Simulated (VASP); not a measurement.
# NO on Al(100): which site?, part 6 of 8

Aim: adsorption energies of NO on the high-symmetry sites of Al(100), at a coverage of 1/4.

VASP 6.6.1, plane waves and PAW; the level of theory is named at each step.

So far. Step 6 (The free molecule): The run ended after 3 ionic steps, 0.006 eV below its first step, once the forces on the free atoms met EDIFFG = -0.03. Step 6 (The free molecule): Energy at zero smearing: -12.31764 eV.

## Step 7: Relaxing the adsorbate, site ontop (continued)

Level of this step: PBE, spin-polarised, with small moments to start from; plane waves and PAW (Al, N, O) (VASP).

Step by step (22 of 43):

```csv
step,energy less that of the first step (eV),largest force (eV/Å)
1,0.0000,4.4469
3,-0.0910,0.9536
5,-0.0932,0.5995
7,-0.1118,0.1281
9,-0.1110,0.5899
11,-0.1131,0.1278
13,-0.1167,0.0715
15,-0.1167,0.0711
17,-0.1187,0.2382
19,-0.1194,0.0605
21,-0.1195,0.0609
23,-0.1199,0.0302
25,-0.1200,0.0571
27,-0.1201,0.0693
29,-0.1201,0.0622
31,-0.1203,0.0369
33,-0.1203,0.0961
35,-0.1205,0.0996
37,-0.1208,0.1000
39,-0.1208,0.1066
41,-0.1209,0.0922
43,-0.1211,0.0133
```

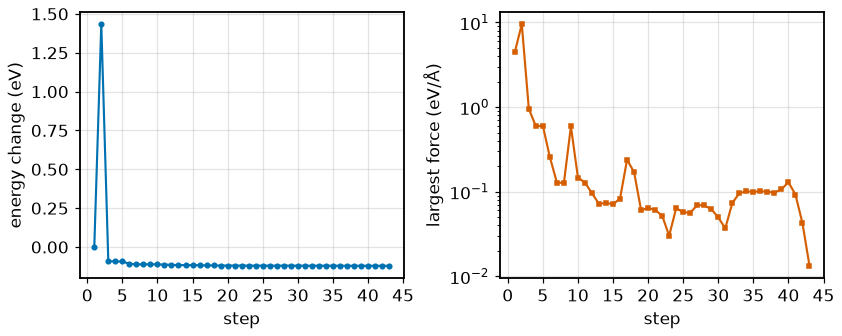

Energy and largest force along the relaxation.

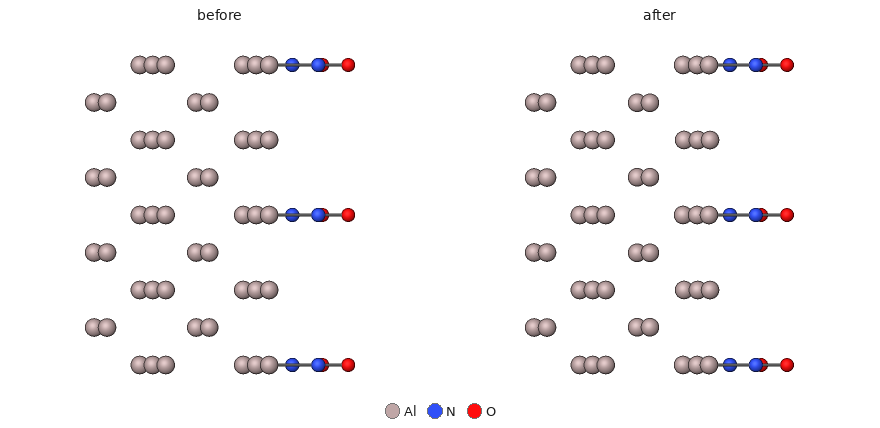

The structure before and after the relaxation, drawn at the same scale.

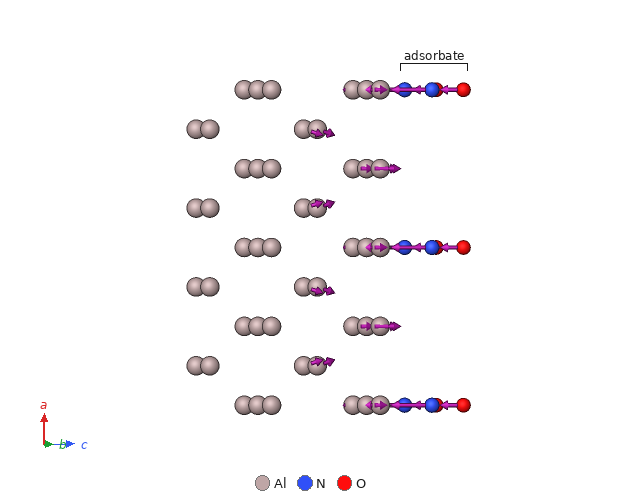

Displacements in the relaxation, exaggerated; the longest in the cell stands for 0.09 Å. 2×1×1 cells are drawn. Some periodic images of atoms are drawn too.

The atoms that moved most (Å):

```csv
atom,dx,dy,dz,length
N17,0.000,0.000,-0.092,0.092
Al16,0.000,0.000,0.063,0.063
O18,0.000,0.000,-0.047,0.047
Al14,0.000,0.000,0.035,0.035
Al15,0.000,0.000,0.035,0.035
Al10,-0.010,0.010,0.031,0.035
Al11,0.010,-0.010,0.031,0.035
Al9,0.010,0.010,0.031,0.035
```

Final coordinates:

```cif
data_structure
_symmetry_space_group_name_H-M 'P 1'
_symmetry_Int_Tables_number 1
_cell_length_a 5.7133
_cell_length_b 5.7133
_cell_length_c 21.0599
_cell_angle_alpha 90.000
_cell_angle_beta 90.000
_cell_angle_gamma 90.000
_cell_volume 687.43
loop_
_atom_site_label
_atom_site_type_symbol
_atom_site_fract_x
_atom_site_fract_y
_atom_site_fract_z
_atom_site_occupancy
Al1 Al 0.25000 0.25000 0.35613 1
Al2 Al 0.75000 0.25000 0.35613 1
Al3 Al 0.25000 0.75000 0.35613 1
Al4 Al 0.75000 0.75000 0.35613 1
Al5 Al 0.00000 0.00000 0.45204 1
Al6 Al 0.50000 0.00000 0.45204 1
Al7 Al 0.00000 0.50000 0.45204 1
Al8 Al 0.50000 0.50000 0.45204 1
Al9 Al 0.25178 0.25178 0.54520 1
Al10 Al 0.74822 0.25178 0.54520 1
Al11 Al 0.25178 0.74822 0.54520 1
Al12 Al 0.74822 0.74822 0.54520 1
Al13 Al 0.00000 0.00000 0.64156 1
Al14 Al 0.50000 0.00000 0.64352 1
Al15 Al 0.00000 0.50000 0.64352 1
Al16 Al 0.50000 0.50000 0.64487 1
N17 N 0.00000 0.00000 0.72773 1
O18 O 0.00000 0.00000 0.78491 1
```

Numbers from this step:

```yaml
electronic_cycles: 248
electrons: 59
free_energy_toten: -69.1677 eV
energy_at_zero_smearing: -69.1692 eV
fermi_energy: 0.5082 eV
moment_of_the_cell_from_the_last_line_of_the_log: 0.84 μB
dipole_moment: 0, 0, 0.1586 e·Å
```

Spin moment in the PAW sphere by atom:

```csv
atom,spin moment in the PAW sphere (μB)
Al1,-0.001
Al2,-0.001
Al3,-0.001
Al4,-0.001
Al5,0.007
Al6,-0.002
Al7,-0.002
Al8,-0.005
Al9,0.001
Al10,0.001
Al11,0.001
Al12,0.001
Al13,-0.004
Al14,-0.005
Al15,-0.005
Al16,0.000
N17,0.305
O18,0.323
```

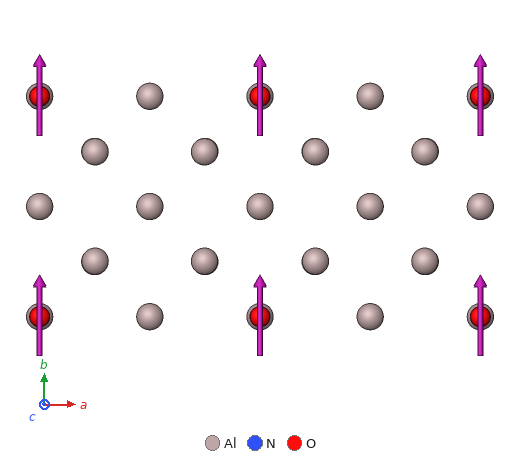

Spin moment in the PAW sphere as arrows, the longest 0.323 μB. Up and down stand for the sign. Arrows give size and sign along the axis of quantisation, drawn up and down the page. 2×1×1 cells are drawn. Some periodic images of atoms are drawn too.

The run ended after 43 ionic steps, 0.121 eV below its first step, once the forces on the free atoms met EDIFFG = -0.03.

VASP counts the dipole in electrons times Å, so a positive number points the physical dipole along −c.

## Step 8: Potential and states with the adsorbate, site ontop

A static run like the clean slab's shows how the vacuum level shifts, by charge transfer, by any dipole of the adsorbate and by the slab's own rearrangement.

INCAR reads:

```
SYSTEM = Al16NO
PREC = Normal
ENCUT = 440
EDIFF = 1E-06
NELM = 120
ISMEAR = 1
SIGMA = 0.15
LREAL = Auto
ALGO = Fast
GGA = PE
NBANDS = 57
ISPIN = 2
MAGMOM = 0 0 0 0 0 0 0 0 0 0 0 0 0 0 0 0 0.6 0.6
LORBIT = 11
LWAVE = .FALSE.
LCHARG = .FALSE.
KPAR = 2
NCORE = 2
LASPH = .TRUE.
IDIPOL = 3
LDIPOL = .TRUE.
DIPOL = 0.5 0.5 0.528
LVHAR = .TRUE.
LVACPOTAV = .TRUE.
NEDOS = 1500
```

POSCAR reads:

```
Al16NO
1.0
    5.7133105993      0.0000000000      0.0000000000
    0.0000000000      5.7133105993      0.0000000000
    0.0000000000      0.0000000000     21.0598810017
Al N O
16 1 1
Selective dynamics
Direct
    0.2500000000      0.2500000000      0.3561273700  F F F
    0.7500000000      0.2500000000      0.3561273700  F F F
    0.2500000000      0.7500000000      0.3561273700  F F F
    0.7500000000      0.7500000000      0.3561273700  F F F
    0.0000000000      0.0000000000      0.4520424600  F F F
    0.5000000000      0.0000000000      0.4520424600  F F F
    0.0000000000      0.5000000000      0.4520424600  F F F
    0.5000000000      0.5000000000      0.4520424600  F F F
    0.2517835252      0.2517835252      0.5451968555  T T T
    0.7482164748      0.2517835252      0.5451968555  T T T
    0.2517835252      0.7482164748      0.5451968555  T T T
    0.7482164748      0.7482164748      0.5451968555  T T T
    0.0000000000      0.0000000000      0.6415603068  T T T
    0.5000000000      0.0000000000      0.6435156953  T T T
    0.0000000000      0.5000000000      0.6435156953  T T T
    0.5000000000      0.5000000000      0.6448715567  T T T
    0.0000000000      0.0000000000      0.7277283801  T T T
    0.0000000000      0.0000000000      0.7849071047  T T T
```

KPOINTS reads:

```
Automatic mesh
0
Gamma
4 4 1
0 0 0
```

PAW data sets: Al, N and O (PBE family, release 64).

Launch:

```console
> mpirun -np 4 vasp_std
```

The program printed:

```text
[... set-up lines as in an earlier step ...]
 entering main loop
       N       E                     dE             d eps       ncg     rms          rms(c)
DAV:   1     0.198739807626E+03    0.19874E+03   -0.16850E+04  1368   0.663E+02
DAV:   2    -0.431893665458E+02   -0.24193E+03   -0.22772E+03  1847   0.138E+02
DAV:   3    -0.707298286222E+02   -0.27540E+02   -0.25728E+02  1903   0.421E+01
DAV:   4    -0.719463537185E+02   -0.12165E+01   -0.11808E+01  1712   0.101E+01
DAV:   5    -0.720134241390E+02   -0.67070E-01   -0.67047E-01  2208   0.239E+00    0.952E+00
RMM:   6    -0.720835430972E+02   -0.70119E-01   -0.36781E+00  1630   0.397E+00    0.101E+01
RMM:   7    -0.709952320202E+02    0.10883E+01   -0.14714E+00  1751   0.278E+00    0.755E+00
RMM:   8    -0.688562721213E+02    0.21390E+01   -0.50290E-01  1809   0.190E+00    0.451E+00
RMM:   9    -0.684289432728E+02    0.42733E+00   -0.31977E-01  1619   0.145E+00    0.199E+00
RMM:  10    -0.686120100012E+02   -0.18307E+00   -0.18477E-01  1696   0.110E+00    0.173E+00
RMM:  11    -0.686908740527E+02   -0.78864E-01   -0.44132E-02  1760   0.606E-01    0.966E-01
RMM:  12    -0.690145336641E+02   -0.32366E+00   -0.18123E-01  1786   0.862E-01    0.481E-01
RMM:  13    -0.691099015735E+02   -0.95368E-01   -0.23113E-02  1755   0.396E-01    0.571E-01
RMM:  14    -0.691498356325E+02   -0.39934E-01   -0.12264E-02  1802   0.289E-01    0.407E-01
RMM:  15    -0.690973609537E+02    0.52475E-01   -0.22413E-02  1829   0.316E-01    0.168E-01
RMM:  16    -0.691178629822E+02   -0.20502E-01   -0.31158E-03  1759   0.166E-01    0.147E-01
RMM:  17    -0.691332886224E+02   -0.15426E-01   -0.22214E-03  1764   0.120E-01    0.150E-01
RMM:  18    -0.691420318399E+02   -0.87432E-02   -0.10067E-03  1829   0.793E-02    0.100E-01
RMM:  19    -0.691581792845E+02   -0.16147E-01   -0.17041E-03  1830   0.810E-02    0.397E-02
RMM:  20    -0.691640267455E+02   -0.58475E-02   -0.44163E-04  1781   0.503E-02    0.259E-02
RMM:  21    -0.691671753218E+02   -0.31486E-02   -0.44618E-04  1856   0.400E-02    0.128E-02
RMM:  22    -0.691669113504E+02    0.26397E-03   -0.65123E-05  1817   0.213E-02    0.102E-02
RMM:  23    -0.691670566857E+02   -0.14534E-03   -0.21552E-05  1688   0.127E-02    0.610E-03
RMM:  24    -0.691671956785E+02   -0.13899E-03   -0.11599E-05  1573   0.842E-03    0.416E-03
RMM:  25    -0.691673768919E+02   -0.18121E-03   -0.10347E-05  1541   0.637E-03    0.248E-03
RMM:  26    -0.691675335383E+02   -0.15665E-03   -0.66302E-06  1504   0.471E-03    0.125E-03
RMM:  27    -0.691676126040E+02   -0.79066E-04   -0.34093E-06  1433   0.314E-03    0.994E-04
RMM:  28    -0.691676641932E+02   -0.51589E-04   -0.16736E-06  1353   0.234E-03    0.892E-04
RMM:  29    -0.691676812445E+02   -0.17051E-04   -0.50318E-07  1214   0.153E-03    0.454E-04
RMM:  30    -0.691676862895E+02   -0.50450E-05   -0.22623E-07  1073   0.112E-03    0.630E-04
RMM:  31    -0.691676875527E+02   -0.12631E-05   -0.67099E-08   913   0.836E-04    0.445E-04
RMM:  32    -0.691676886603E+02   -0.11076E-05   -0.99475E-08   972   0.852E-04    0.129E-04
RMM:  33    -0.691676887549E+02   -0.94606E-07   -0.16525E-08   701   0.633E-04
 [... a notice as in an earlier step ...]

   1 F= -.69167689E+02 E0= -.69169234E+02  d E =0.463469E-02  mag=     0.8364
```

It took 2.3 min on 4 MPI ranks of Intel Xeon Platinum 8259CL at 2.50GHz (Skylake/Cascade Lake), shared host; peak memory 1.4 GiB; 9.2 min of CPU time.

OUTCAR, selected parts (step 8):

```text
   NELECT =      59.0000    total number of electrons

 dipolmoment           0.000000      0.000000      0.158470 electrons x Angstroem

 E-fermi :   0.5043

 spin component 1
 k-point     1 :       0.0000    0.0000    0.0000
  band No.  band energies     occupation
    ...
     26      -0.7768      1.00000
     27      -0.7027      1.00000
     28      -0.6324      1.00000
     29      -0.1286      1.00000
     30      -0.1286      1.00000
     31       0.5445      0.28182
     32       0.7541     -0.02007
     33       0.8151     -0.00629
     34       0.8272     -0.00473
     35       0.8272     -0.00473
    ...

 k-point     2 :       0.2500    0.0000    0.0000
  band No.  band energies     occupation
    ...
     26      -0.7702      1.00000
     27      -0.3057      1.00000
     28      -0.3014      1.00000
     29       0.1716      1.00372
     30       0.2648      1.02323
     31       0.5528      0.24121
     32       1.0485     -0.00000
     33       1.1473     -0.00000
     34       1.1802     -0.00000
     35       1.2395     -0.00000
    ...

  Total       -5.1536713     -5.1536713      0.2353899      0.0000000      0.0000000      0.0000000
  in kB      -12.0114576    -12.0114576      0.5486140      0.0000000      0.0000000      0.0000000
  external PRESSURE =      -7.8247671 kB  Pullay stress =       0.0000000 kB

 POSITION                                       TOTAL-FORCE (eV/Angst)
 -----------------------------------------------------------------------------------
      1.42833      1.42833      7.50000        -0.034978     -0.034978     -0.087376
      4.28498      1.42833      7.50000         0.034978     -0.034978     -0.087376
      1.42833      4.28498      7.50000        -0.034978      0.034978     -0.087376
      4.28498      4.28498      7.50000         0.034978      0.034978     -0.087376
      0.00000      0.00000      9.51996         0.000000     -0.000000      0.141164
      2.85666      0.00000      9.51996         0.000000     -0.000000      0.073352
      0.00000      2.85666      9.51996         0.000000     -0.000000      0.073352
      2.85666      2.85666      9.51996         0.000000     -0.000000      0.141265
      1.43852      1.43852     11.48178        -0.001544     -0.001544     -0.010604
      4.27479      1.43852     11.48178         0.001544     -0.001544     -0.010604
      1.43852      4.27479     11.48178        -0.001544      0.001544     -0.010604
      4.27479      4.27479     11.48178         0.001544      0.001544     -0.010604
      0.00000      0.00000     13.51118         0.000000     -0.000000     -0.012232
      2.85666      0.00000     13.55236         0.000000     -0.000000     -0.007099
      0.00000      2.85666     13.55236         0.000000     -0.000000     -0.007099
      2.85666      2.85666     13.58092         0.000000     -0.000000     -0.001608
      0.00000      0.00000     15.32587         0.000000     -0.000000      0.004785
      0.00000      0.00000     16.53005         0.000000     -0.000000     -0.013959
 -----------------------------------------------------------------------------------
    total drift:                               -0.000000     -0.000000      0.074032

  FREE ENERGIE OF THE ION-ELECTRON SYSTEM (eV)
  ---------------------------------------------------
  free  energy   TOTEN  =       -69.1676887549 eV

  energy  without entropy=      -69.1723234402  energy(sigma->0) =      -69.16923365

 vacuum level on the upper side and lower side of the slab         5.621         4.740

 magnetization (x)
# of ion       s       p       d       tot
------------------------------------------
    1        0.001  -0.001   0.000  -0.001
    2        0.001  -0.001   0.000  -0.001
    3        0.001  -0.001   0.000  -0.001
    4        0.001  -0.001   0.000  -0.001
    5        0.000   0.007   0.000   0.007
    6       -0.001  -0.000   0.000  -0.002
    7       -0.001  -0.000   0.000  -0.002
    8       -0.001  -0.004   0.000  -0.005
    9       -0.001   0.002   0.000   0.001
   10       -0.001   0.002   0.000   0.001
   11       -0.001   0.002   0.000   0.001
   12       -0.001   0.002   0.000   0.001
   13       -0.001  -0.003   0.000  -0.004
   14        0.002  -0.007   0.000  -0.005
   15        0.002  -0.007   0.000  -0.005
   16       -0.002   0.002   0.000  -0.000
   17        0.008   0.297   0.000   0.305
   18        0.004   0.319   0.000   0.323
--------------------------------------------------
tot          0.008   0.604   0.000   0.613

[... 8 parts as in an earlier step ...]

[... 14 further parts left out ...]
```

Numbers from this step:

```
electronic cycles                          : 33
Fermi energy                               : 0.5043 eV
dipole moment                              : 0, 0, 0.1585 e·Å
vacuum levels                              : 5.621, 4.74 eV
work functions of the upper and lower face : 5.117, 4.236 eV
```

The planar average of the electrostatic potential oscillates, so the rows of the table below give means over windows of 1 Å about each position, cut where the curve ends. Its maxima inside the range that stand out by 2 % of the span (Å: eV): 8.5: -2.13, 10.5: -2.34, 12.5: -1.82, 16.0: 3.21. Its minima: 7.5: -15.3, 9.6: -15.3, 11.5: -15.3, 13.6: -15.3, 16.4: 2.48.

Zero at the Fermi level. Table of planar average of the electrostatic potential by height; means over each step:

```csv
height (Å),planar average of the electrostatic potential (eV)
0,5.05
1,4.35
2,4.24
3,4.24
4,4.23
5,4.12
6,2.79
7,-7.35
8,-8.05
9,-7.86
10,-8.38
11,-8.35
12,-7.79
13,-7.33
14,-8.12
15,1.37
16,2.65
17,3.91
18,5.09
19,5.12
20,5.12
```

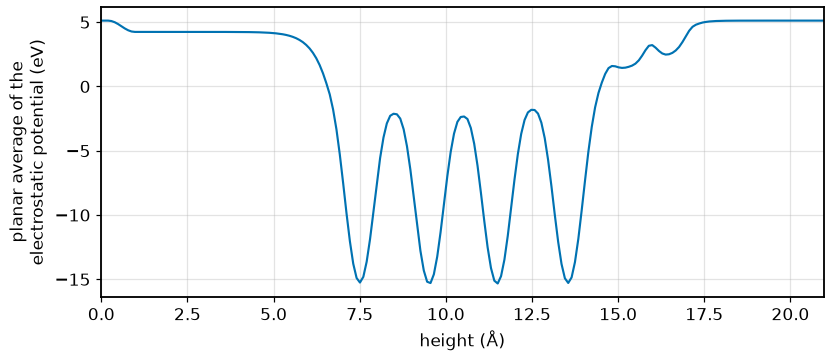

Planar average of the electrostatic potential, plotted against height.

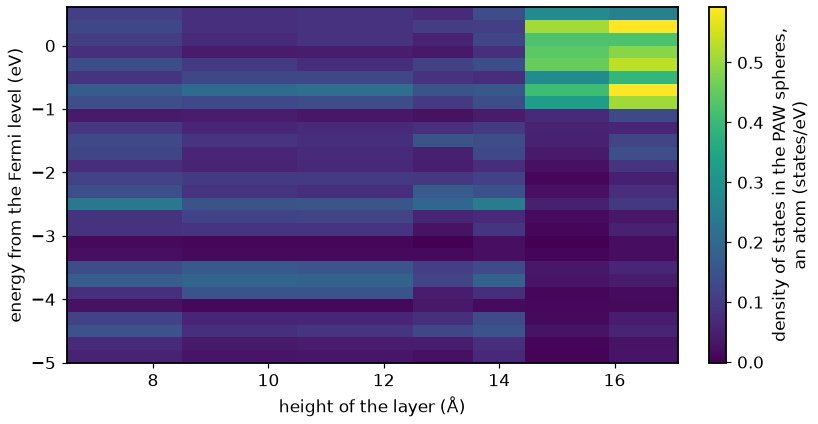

Density of states in the PAW spheres, an atom over height of the layer and energy from the Fermi level.

Force by atom:

```csv
atom,x (eV/Å),y (eV/Å),z (eV/Å),size
Al1,-0.035,-0.035,-0.087,0.100
Al2,0.035,-0.035,-0.087,0.100
Al3,-0.035,0.035,-0.087,0.100
Al4,0.035,0.035,-0.087,0.100
Al5,0.000,0.000,0.141,0.141
Al6,0.000,0.000,0.073,0.073
Al7,0.000,0.000,0.073,0.073
Al8,0.000,0.000,0.141,0.141
Al9,-0.002,-0.002,-0.011,0.011
Al10,0.002,-0.002,-0.011,0.011
Al11,-0.002,0.002,-0.011,0.011
Al12,0.002,0.002,-0.011,0.011
Al13,0.000,0.000,-0.012,0.012
Al14,0.000,0.000,-0.007,0.007
Al15,0.000,0.000,-0.007,0.007
Al16,0.000,0.000,-0.002,0.002
N17,0.000,0.000,0.005,0.005
O18,0.000,0.000,-0.014,0.014
```

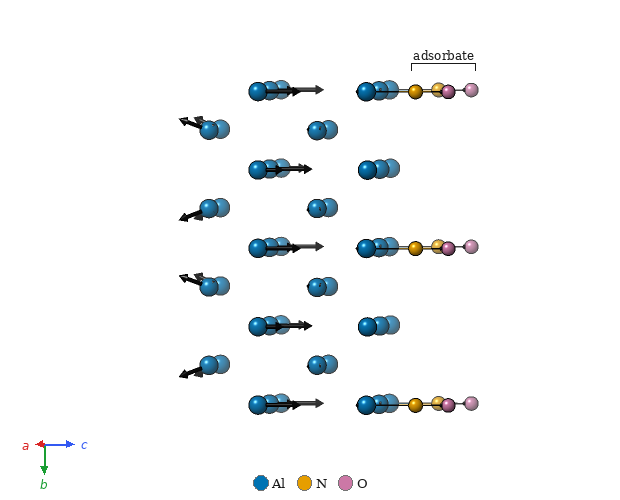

Force as arrows, the longest 0.141 eV/Å. 1×2×1 cells are drawn. Some periodic images of atoms are drawn too.

The map of layer states is cut here 0.5 eV above the Fermi level, so it leaves out the states above that, and it starts at -5 eV, leaving out a taller peak below that would set the scale.

At the end the adsorbate's closest contact with the slab is N-Al at 1.81 Å, nearly straight above the slab's atom, and its lowest atom lies 1.74 Å above the highest atom of the slab.

The vacuum level lies 5.12 eV above the Fermi level at the upper face; the two faces differ by 0.88 eV, the step that the slab's dipole of 0.158 e·Å makes.

VASP counts the dipole in electrons times Å, so a positive number points the physical dipole along −c.

The program warns that it found no field-free vacuum at its default tolerance, so these levels carry more doubt.

On this mesh the fine structure of the density of states is sampling noise, and high empty states may be cut by the number of bands.

[end of part 6 of 8]

[Lines on the potential files, build, host, timing and source positions are cut from VASP's logs without a mark.]

[Logs are printed without paths, hosts, clocks, repeated set-up lines and the standing remarks that a program may print on its own settings, such as how far it seeks lower states.]

[Hosts, paths, dates, database ids (printed as entryN), source tags and the programs' standing remarks are cut or masked in the printed files.]

[Runs that stopped without an error message from VASP are left out.]

[In band tables of VASP the shares of atoms and orbitals are scaled to a sum of 1 inside the atoms' spheres.]
